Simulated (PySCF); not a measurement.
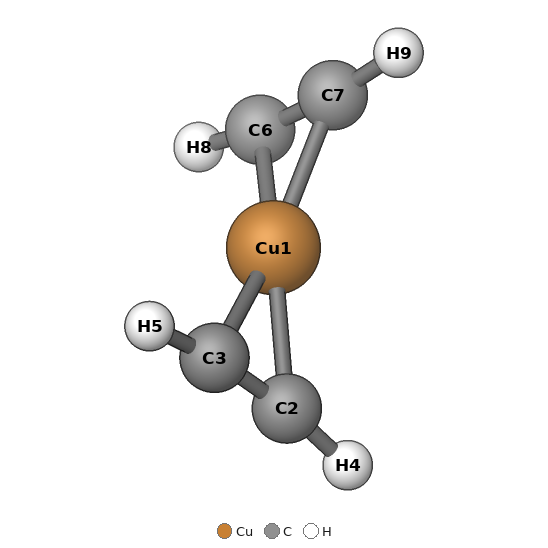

The species has charge +1 and is a spin singlet. The geometry was computed by an optimisation with PBE0-D3(BJ)/def2-SVP. No frequency run is at hand to confirm it as a minimum. Properties computed with PBE/pcJ-1 (pcSseg-1 on Cu) indirect spin-spin coupling, non-relativistic, gas phase (PySCF 2.14.0). Isotopes: 13C, 1H.

Give the spin–spin coupling constants of these pairs, with the number of bonds between them: C2/H4, C3/H5, C6/H8, C6/C7, C2/H5, C6/H9, C7/H8, H8/H9.

```
  pair  bonds apart  J (Hz)
C2, H4            1   268.0
C3, H5            1   268.3
C6, H8            1   268.2
C6, C7            1   150.3
C2, H5            2    48.6
C6, H9            2    48.5
C7, H8            2    48.5
H8, H9            3     9.6
```

Time and hardware: the PBE/pcJ-1 Cu:pcSseg-1 indirect spin-spin coupling run behind this (9 atoms in its input) needed 35 s (wall time) on one thread of Arm Neoverse V1, with a peak memory of 0.61 GiB. The host was shared, so the time is rough.
